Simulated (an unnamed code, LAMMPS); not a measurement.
# Forces in amorphous In2O3 (395 atoms) up the ladder of functionals, part 2 of 3

Aim: see how levels and forces of amorphous In2O3 (395 atoms) change from semilocal to hybrid functionals, and at what cost.

unnamed code; Kohn-Sham DFT, PBE, PAW (set soft_1), plane waves.

The cell: 158 In and 237 O. The quench rate of 200 K/ps is orders of magnitude faster than experiment. The starting topology of bonds comes from the classical model. Sampling is at Γ alone, for a cell whose shortest periodic width is 18 Å.

So far. Step 4 (Functional r2SCAN (500 eV)): Forces differ from the reference by 62 meV/Å r.m.s., 24 % of their size; the pressure by -5.7 GPa. It took 13 s and 14 cycles; the reference's time can't be set against it, since the two runs asked for unlike analyses. Step 5 (Functional LDA): Forces differ from the reference by 110 meV/Å r.m.s., 42 % of their size; the pressure by -9.6 GPa.

## 6. Functional HSE06, support functions

HSE06 mixes in a quarter of exact exchange at short range, which counters self-interaction, at a higher cost. Besides, the program derives a nominal cutoff of 464 eV for this run, against the reference's 420 and the basis becomes support functions.

This step: Kohn-Sham DFT, HSE06, PAW (set soft_1), localised support functions (medium) (unnamed code).

The input, input.yaml:

```yaml
crystal:
  lattice:
    - [17.78341, 0.0, 0.0]
    - [0.0, 17.78341, 0.0]
    - [0.0, 0.0, 17.78341]
  atoms:
    [... the 395 atom lines of step 3 ...]
kpoints:
  mp_grid: { grid: [1, 1, 1] }
hamiltonian:
  xc: hse06
  pseudopotentials: { kind: paw, paw: { folder: soft_1 } }
scf:
  occupations: { method: gaussian, width: 0.025 }
  eigensolver: { kind: { support_functions: { accuracy: medium } } }
  mixing: { beta: 0.4 }
  max_iter: 150
output:
  forces: true
  stress: true
  populations: true
  dos:
    method: { smearing: { sigma: 0.08 } }
    de: 0.1
    projected: { site_lists: { In: [In], O: [O] } }
```

Started as:

```bash
$ dft run input.yaml --threads 32 --pin off --max-ram 143360MiB --backend cuda --events-out ev --progress --plain --runs-dir out
```

Numbers of over 12 decimals in the logs are rounded to 6 here.

What it wrote:

```text
Warning: scf.eigensolver.kind.support_functions: disabling space-group detection — the functions' gradient is summed over unrotated k-points, so no spatial operation reduces the k-mesh or symmetrises the density; time reversal is kept, so that k and −k are solved as one point where they differ and the mesh holds both, and exact exchange and, on two spinor components, a DFT+U term hold to it where the run has them: [...]
Warning: basis.ecutwfc = 464 eV, auto-derived: no grid that the accuracy of the support functions lays serves the files at the lower one that their records recommend; a deck with other species or settings can derive another value
settings of this run that can trade accuracy for cost: scf.eigensolver.kind.support_functions [...]
[...]
GPU FFT provider: cuFFT
GPU libraries: cuBLAS 13.8.1, cuFFT 12.4.0, cuSOLVER 12.3.2
[...]
Crystal: 395 atoms, lattice volume = 5623.998 Å³
Basis set: ecut = 464 eV, 127603 PW (Γ), exchange–correlation on 250×250×250 points (8 copies of the dense FFT grid, shifted against one another)
Bands: 2086, of which v1, the nominal top of the filled ones, is band 1738 counted from 1 (1737 counted from 0)
Symmetry: 1 space group operations
k-points: 1
[...]
GPU buffer pool allocated for 1953125 grid points (all kernels)
Eigensolver: Support functions (medium, 96×96×96 points, laid for a spacing of at most 0.189343 Å, radius 4.048383 Å, 1 species' potentials softened for the grid, 2 wholly corrected for its errors in the mean over positions, 2 with the egg-box correction, [...]
[...]
Frozen-core exchange: fock
SCF iter   1: F=—  HF=-1019105.453813 eV  |F-HF|=—  |Δ(HF+E_count)|=         —  Δρ=8.71e-2  dr2=3.32e2  ethr=1.00e-1
[...]
SCF iter  14: F=—  HF=-1019474.923305 eV  |F-HF|=—  |Δ(HF+E_count)|=   4.94e-3  Δρ=6.23e-6  dr2=1.91e-6  ethr=2.26e-10  κ⁻¹=1.1e-6(r=8)
SCF iter  15: F=-1019474.923329 eV  HF=-1019474.923329 eV  |F-HF|=3.61e-8  |Δ(HF+E_count)|=   2.32e-5  Δρ=2.54e-6  dr2=5.29e-7  ethr=5.49e-11
No other occupation of the levels around the gap (1.346 eV) was tried. Of the excitations found among 13 occupied and 13 unoccupied levels over 4.16 eV the one that comes closest to being self-consistent, from an occupied level near O atom 313 (100 % of it band 1737) into an unoccupied one near O atom 322 (100 % of it band 1738), [...]
SCF 1 converged in 15 iterations: F = -1019474.996897 eV  dr2 = 5.29e-7
[...]
output.dos: on the support functions the solved levels are converged up to 7.666 eV from the Fermi level, so that the curves end at 7.216 eV, below the run's highest bands: a larger scf.n_extra_bands or scf.max_iter (beside forces or a stress its default or more) can extend them
SCF converged after 15 iterations
Stability not checked: this state was not tested for a lower state beside it, because the mixer in use, unlike msr1, does not test its closes by its own steps (another_mixer; see scf.mixing.algorithm and scf.lower_state_search)
Free energy (F): -1019474.996897 eV
Frozen-core exchange: fock
[...]
Internal energy: -1019474.996897 eV  (E = F + TS)
E sigma→0 (E₀):  -1019474.996897 eV
Fermi energy:    7.567386 eV
[...]
Σ components = -1019474.996897   (vs F -1019474.996897, Δ=0.00e0)
Long-range exchange: its coarse grid errs by some 6.4e-4 eV a cell, by an estimate without the compensation charges of PAW files and what lies past its reach
--- Forces (eV/Å), atoms counted from 1 ---
[... 395 lines of forces left out ...]
  max |Σ_I F_I| component: 4.38e-3 eV/Å
--- Stress (GPa, compression-positive) ---
       -8.687640       0.005330       0.011105
        0.005330      -8.268815      -0.037419
        0.011105      -0.037420      -8.105119
  P = ⅓ Tr σ = -8.3539 GPa (-83.539 kbar)
--- Band table (eV) ---
[... left out ...]
  guard bands above this table: 143 of the run's 2086 bands (output.publish_guard_bands: true publishes all)
--- Löwdin populations: 395 sites ---
  site symbol       q [e]
[... 395 lines, one an atom, left out ...]
  spilling = 0.003814 (of n_electrons = 3476.000000)
```

It took 41 s on 1 × NVIDIA GB200 with 32 threads of Arm Neoverse V2, shared host; peak memory 5.2 GiB.

That memory is the host's; the program planned up to 29.1 GiB on the GPU.

The program notes that the band table was not solved further than the SCF left it and it switched symmetry off.

Keys that differ from the reference: hamiltonian.xc = "hse06", support_functions.accuracy = "medium", scf.max_iter = 150 and scf.mixing.beta = 0.4.

Forces differ from the reference by 113 meV/Å r.m.s., 43 % of their size; the pressure by -6.6 GPa. It took 41 s and 15 cycles; the reference's time can't be set against it, since the two runs asked for unlike analyses.

## 7. Functional PBEsol

PBEsol restores the gradient expansion of exchange for slowly varying densities and usually gives shorter bonds in solids than PBE. Besides, the PAW files stay those made for the reference's functional, with frozen core and local potential made anew for this one.

This step: Kohn-Sham DFT, PBEsol, PAW (set soft_1), plane waves (unnamed code).

input.yaml, the sections that differ from step 6:

```yaml
hamiltonian:
  xc: pbesol
  pseudopotentials: { kind: paw, paw: { folder: soft_1 }, xc_functional: pbe }
scf:
  occupations: { method: gaussian, width: 0.025 }
output:
  forces: true
  stress: true
  populations: true
  dos:
    method: { smearing: { sigma: 0.08 } }
    de: 0.1
    projected: { site_lists: { In: [In], O: [O] } }
  eigenvalues: true
# crystal, kpoints: as in step 6
```

What it wrote:

```text
[...]
GPU FFT provider: cuFFT
GPU libraries: cuBLAS 13.8.1, cuFFT 12.4.0, cuSOLVER 12.3.2
[...]
Crystal: 395 atoms, lattice volume = 5623.998 Å³
Basis set: ecut = 420 eV, 110003 PW (Γ), exchange–correlation on 240×240×240 points (8 copies of the dense FFT grid, shifted against one another)
Bands: 2133, of which v1, the nominal top of the filled ones, is band 1738 counted from 1 (1737 counted from 0)
Symmetry: 1 space group operations
[...]
k-points: 1
[...]
GPU buffer pool allocated for 1728000 grid points (all kernels)
[...]
SCF iter   1: F=—  HF=-1005951.743653 eV  |F-HF|=—  |Δ(HF+E_count)|=         —  Δρ=6.05e-2  dr2=1.37e2  ethr=3.10e-3  ⟨swp⟩=6.0  Hψ=7901  notcnv=0
[...]
SCF iter  25: F=—  HF=-1005912.188370 eV  |F-HF|=—  |Δ(HF+E_count)|=   2.57e-8  Δρ=1.38e-6  dr2=1.76e-7  ethr=1.16e-11  ⟨swp⟩=2.0  Hψ=3461  notcnv=0  defer=388
SCF iter  26: F=-1005912.188370 eV  HF=-1005912.188370 eV  |F-HF|=5.84e-8  |Δ(HF+E_count)|=   2.08e-8  Δρ=8.79e-7  dr2=6.63e-8  ethr=2.88e-12  ⟨swp⟩=11.0  Hψ=9525  notcnv=0
SCF 1 converged in 26 iterations: F = -1005912.188370 eV  dr2 = 6.63e-8
[...]
SCF converged after 26 iterations
Free energy (F): -1005912.188370 eV
[...]
Internal energy: -1005912.178517 eV  (E = F + TS)
E sigma→0 (E₀):  -1005912.183444 eV
Entropy (-TS):   -0.009853 eV (-0.025 meV/atom)
Fermi energy:    7.726894 eV
[...]
Σ components = -1005912.188370   (vs F -1005912.188370, Δ=0.00e0)
--- Forces (eV/Å), atoms counted from 1 ---
[... 395 lines of forces left out ...]
  max |Σ_I F_I| component: 2.80e-5 eV/Å
--- Stress (GPa, compression-positive) ---
       -7.179050      -0.025309      -0.008914
       -0.025309      -6.890979      -0.007887
       -0.008914      -0.007887      -6.772329
  P = ⅓ Tr σ = -6.9475 GPa (-69.475 kbar)
--- Band table (eV) ---
[... left out ...]
--- Löwdin populations: 395 sites ---
  site symbol       q [e]
[... 395 lines, one an atom, left out ...]
  spilling = 0.003459 (of n_electrons = 3476.000000)
```

Run time: 8.9 s. Hardware: 1 × NVIDIA GB200 with 32 threads; peak memory 3.4 GiB; 24 s of CPU time.

That memory is the host's; the program planned up to 25.1 GiB on the GPU.

Keys that differ from the reference: hamiltonian.pseudopotentials.xc_functional = "pbe" and hamiltonian.xc = "pbesol".

Forces differ from the reference by 55 meV/Å r.m.s., 21 % of their size; the pressure by -5.2 GPa.

## 8. Other settings

Changed here: scf.eigensolver.kind = "davidson", scf.initial_density.chi_scale = 0.1 and scf.lower_state_search = "light".

This step: Kohn-Sham DFT, PBE, PAW (set soft_1), plane waves (unnamed code).

input.yaml, the sections that differ from step 7:

```yaml
hamiltonian:
  xc: pbe
  pseudopotentials: { kind: paw, paw: { folder: soft_1 } }
scf:
  occupations: { method: gaussian, width: 0.025 }
  initial_density: { chi_scale: 0.1 }
  eigensolver: { kind: davidson }
  lower_state_search: light
output:
  forces: true
  stress: true
  populations: true
  dos:
    method: { smearing: { sigma: 0.1 } }
    de: 0.1
    projected: { site_lists: { In: [In], O: [O] } }
  eigenvalues: true
# crystal, kpoints: as in step 7
```

What it wrote:

```text
[...]
GPU FFT provider: cuFFT
GPU libraries: cuBLAS 13.8.1, cuFFT 12.4.0, cuSOLVER 12.3.2
[...]
Crystal: 395 atoms, lattice volume = 5623.998 Å³
Basis set: ecut = 420 eV, 110003 PW (Γ), exchange–correlation on 240×240×240 points (8 copies of the dense FFT grid, shifted against one another)
Bands: 2133, of which v1, the nominal top of the filled ones, is band 1738 counted from 1 (1737 counted from 0)
Symmetry: 1 space group operations
[...]
k-points: 1
[...]
GPU buffer pool allocated for 1728000 grid points (all kernels)
[...]
SCF iter   1: F=—  HF=-1018949.926991 eV  |F-HF|=—  |Δ(HF+E_count)|=         —  Δρ=6.43e-2  dr2=1.68e2  ethr=1.00e-1  ⟨swp⟩=4.0  Hψ=6140  notcnv=0
[...]
iter 4 solved again at ethr=5.20e-5 eV; its pass at ethr=8.86e-4 eV (dr2=1.81e0 eV) is discarded
SCF iter   4: F=—  HF=-1018915.280633 eV  |F-HF|=—  |Δ(HF+E_count)|=    2.43e0  Δρ=6.49e-3  dr2=2.16e0  ethr=5.20e-5  ⟨swp⟩=11.0  Hψ=10375  notcnv=0  defer=67
eigensolver tolerance schedule calibrated: the retry pair's looser diagonalisation under-reported the residual by θ = 0.16 (0.13/decade); ethr = c·dr2/N_el runs at the constant in force after the calibration composes with the one it found (an armed cap, an earlier calibration), c = 5.8e-2
SCF iter   5: F=—  HF=-1018915.196725 eV  |F-HF|=—  |Δ(HF+E_count)|=   8.39e-2  Δρ=4.70e-3  dr2=1.25e0  ethr=3.59e-5  ⟨swp⟩=20.0  Hψ=6603  notcnv=1  defer=19
SCF iter   6: F=—  HF=-1018915.002908 eV  |F-HF|=—  |Δ(HF+E_count)|=   1.94e-1  Δρ=1.56e-3  dr2=1.86e-1  ethr=2.08e-5  ⟨swp⟩=20.0  Hψ=5304  notcnv=2  defer=12
[...]
SCF iter  22: F=—  HF=-1018914.987895 eV  |F-HF|=—  |Δ(HF+E_count)|=   2.20e-8  Δρ=1.50e-6  dr2=2.22e-7  ethr=8.32e-12 (applied; sched 7.83e-12)  ⟨swp⟩=5.0  Hψ=3924  notcnv=0  defer=8
SCF iter  23: F=-1018914.987895 eV  HF=-1018914.987895 eV  |F-HF|=7.65e-8  |Δ(HF+E_count)|=   1.87e-8  Δρ=9.43e-7  dr2=9.04e-8  ethr=8.29e-12 (applied; sched 3.69e-12)  ⟨swp⟩=4.0  Hψ=3904  notcnv=0  defer=8
SCF 1 converged in 23 iterations: F = -1018914.987895 eV  dr2 = 9.04e-8
  Residual-converged pass: ⟨swp⟩=3.0  Hψ=3870  notcnv=0  max |occ|·‖R‖ = 5.7e-6 eV (tolerance 6.7e-6 eV)  dr2=9.01e-8  dr2_onsite=2.02e-9  max |Δocc| = 9.1e-13
[...]
SCF converged after 23 iterations
Free energy (F): -1018914.987895 eV
[...]
Internal energy: -1018914.983857 eV  (E = F + TS)
E sigma→0 (E₀):  -1018914.985876 eV
Entropy (-TS):   -0.004038 eV (-0.010 meV/atom)
Fermi energy:    7.950772 eV
[...]
Σ components = -1018914.987895   (vs F -1018914.987895, Δ=0.00e0)
--- Forces (eV/Å), atoms counted from 1 ---
[... 395 lines of forces left out ...]
  max |Σ_I F_I| component: 1.54e-5 eV/Å
--- Stress (GPa, compression-positive) ---
       -1.933038      -0.043894       0.008332
       -0.043894      -1.715882       0.002146
        0.008332       0.002146      -1.631838
  P = ⅓ Tr σ = -1.7603 GPa (-17.603 kbar)
--- Band table (eV) ---
[... left out ...]
--- Löwdin populations: 395 sites ---
  site symbol       q [e]
[... 395 lines, one an atom, left out ...]
  spilling = 0.003367 (of n_electrons = 3476.000000)
```

The job ended after 14 s (1 × NVIDIA GB200 with 32 threads; peak memory 3.9 GiB; 32 s of CPU time).

That memory is the host's; the program planned up to 32.4 GiB on the GPU.

Forces differ from the reference by 0.007 meV/Å r.m.s., 0.0025 % of their size. It took 14 s and 23 cycles; the reference's time can't be set against it, since the two runs asked for unlike analyses.

## 9. All settings compared

Each row is set against the plane-wave reference (Kohn-Sham DFT, PBE, PAW (set soft_1), plane waves; r.m.s. force component 0.262 eV/Å). Energies are set beside the reference only for runs with its functional, potentials and electron count. Times are for 1 × NVIDIA GB200 with 32 threads of Arm Neoverse V2, shared host. The reference's time includes grids, which some other runs skip.

| run | Δ force, r.m.s. (meV/Å) | share of r.m.s. force (%) | Δ energy (meV/atom) | Δ pressure (GPa) | cycles | time | host memory (GiB) | planned on the GPU (GiB) |
| --- | --- | --- | --- | --- | --- | --- | --- | --- |
| reference | - | - | - | - | 23 | 9 s | 3.5 | 25 |
| functional r2SCAN (500 eV) | 62.1 | 23.7 | - | -5.71 | 14 | 13 s | 4.1 | 32 |
| functional LDA | 110 | 42.1 | - | -9.57 | 27 | 10 s | 3.5 | 25 |
| functional HSE06, support functions | 113 | 43.1 | - | -6.59 | 15 | 41 s | 5.2 | 29 |
| functional PBEsol | 55.3 | 21.1 | - | -5.19 | 26 | 8.9 s | 3.4 | 25 |
| scf.eigensolver.kind = "davidson", scf.initial_density.chi_scale = 0.1 and scf.lower_state_search = "light" | 0.007 | 0.0025 | 0 | 0 | 23 | 14 s | 3.9 | 32 |

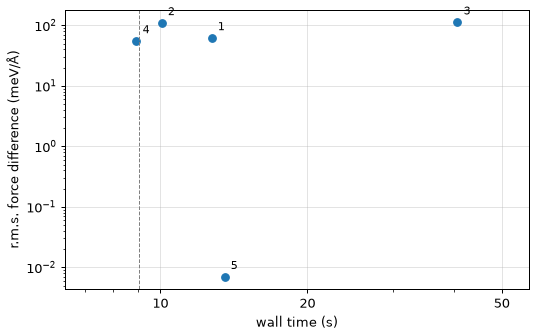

Force difference from the reference against wall time; the dashed line marks the reference's time. Points: 1 functional r2SCAN (500 eV); 2 functional LDA; 3 functional HSE06, support functions; 4 functional PBEsol; 5 scf.eigensolver.kind = "davidson", scf.initial_density.chi_scale = 0.1 and scf.lower_state_search = "light".

## 10. The reference in detail

With the settings judged, the reference run is read for its physics.

Neighbours are counted within 2.73 Å (O-In), 2.90 Å (In-In).

Length of the force by element and coordination:

| element | coordination | atoms | mean length of the force (eV/Å) | spread | least | most |
| --- | --- | --- | --- | --- | --- | --- |
| In | all | 158 | 0.544 | 0.247 | 0.0834 | 1.29 |
| In | 4 | 6 | 0.509 | 0.217 | 0.251 | 0.859 |
| In | 5 | 70 | 0.481 | 0.235 | 0.108 | 1.29 |
| In | 6 | 77 | 0.586 | 0.240 | 0.0834 | 1.11 |
| In | 7 | 5 | 0.810 | 0.247 | 0.469 | 1.08 |
| O | all | 237 | 0.294 | 0.133 | 0.0492 | 0.767 |
| O | 3 | 82 | 0.292 | 0.123 | 0.0692 | 0.652 |
| O | 4 | 154 | 0.296 | 0.138 | 0.0492 | 0.767 |
| O | 5 | 1 | 0.160 | 0 | 0.160 | 0.160 |

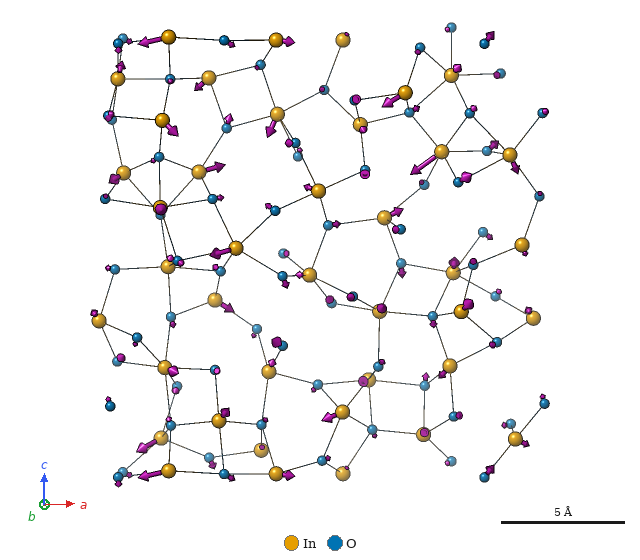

Forces as arrows; the longest in the cell is 1.29 eV/Å. Drawn is a slice 4 Å thick, seen along the normal of the ac plane. Bonds to atoms that aren't drawn are left out.

Löwdin charges by element and coordination (they lack the spilled electrons, 0.030 e an atom on average):

| element | coordination | atoms | mean charge (e) | spread | least | most |
| --- | --- | --- | --- | --- | --- | --- |
| In | all | 158 | 1.16 | 0.0143 | 1.12 | 1.20 |
| In | 4 | 6 | 1.18 | 0.0121 | 1.16 | 1.19 |
| In | 5 | 70 | 1.17 | 0.0128 | 1.14 | 1.20 |
| In | 6 | 77 | 1.15 | 0.0104 | 1.12 | 1.17 |
| In | 7 | 5 | 1.14 | 0.0165 | 1.12 | 1.16 |
| O | all | 237 | -0.723 | 0.0117 | -0.751 | -0.688 |
| O | 3 | 82 | -0.729 | 0.0111 | -0.749 | -0.694 |
| O | 4 | 154 | -0.719 | 0.0104 | -0.751 | -0.688 |
| O | 5 | 1 | -0.711 | 0 | -0.711 | -0.711 |

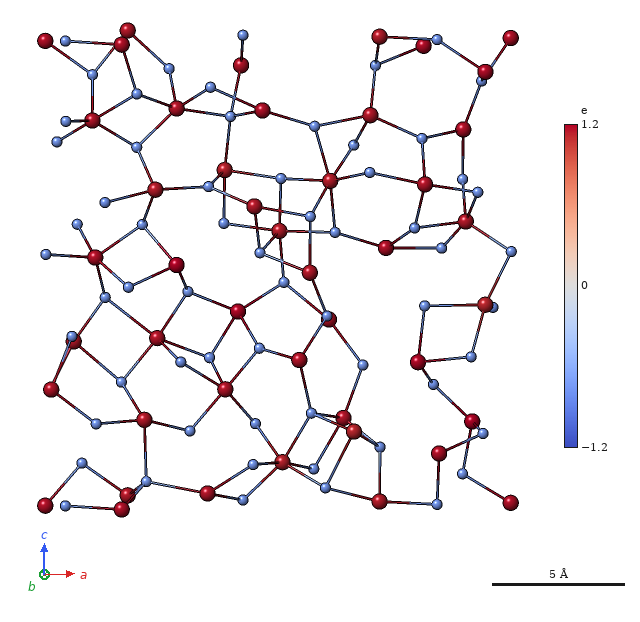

Atoms coloured by Löwdin charge. Drawn is a slice 4 Å thick, seen along the normal of the ac plane.

(Continued in part 3 of 3.)

[Logs are printed without paths, hosts, clocks, repeated set-up lines and the standing remarks that a program may print on its own settings, such as how far it seeks lower states.]

[Hosts, paths, dates, database ids (printed as entryN), source tags and the programs' standing remarks are cut or masked in the printed files.]
